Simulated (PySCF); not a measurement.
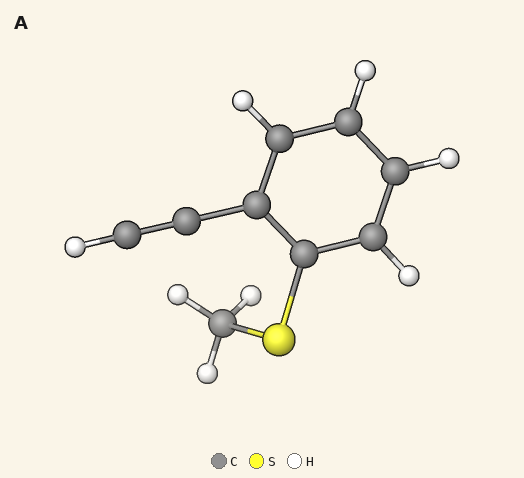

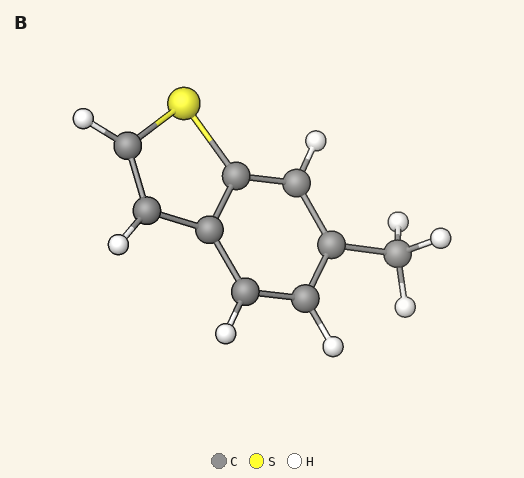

2 stationary structures of one formula. Geometries: GFN2-xTB. Electronic energies: PBE0/pcSseg-1 (PySCF 2.14.0), without zero-point energy. No frequency run is at hand to confirm each as a minimum. Each is one conformer, not always the lowest.

> Are they conformers, stereoisomers or constitutional isomers?

They are constitutional isomers of C9H8S: A `C#Cc1ccccc1SC`, B `Cc1ccc2ccsc2c1`.

> Which structure is the most stable?

B is lowest; A lies 228.2 kJ/mol above it.

Of two timed runs behind this (PBE0/pcSseg-1 NMR shielding; inputs of 18 atoms), the shorter took 34 s of wall time and the longer 40 s, on one thread (processor not recorded).
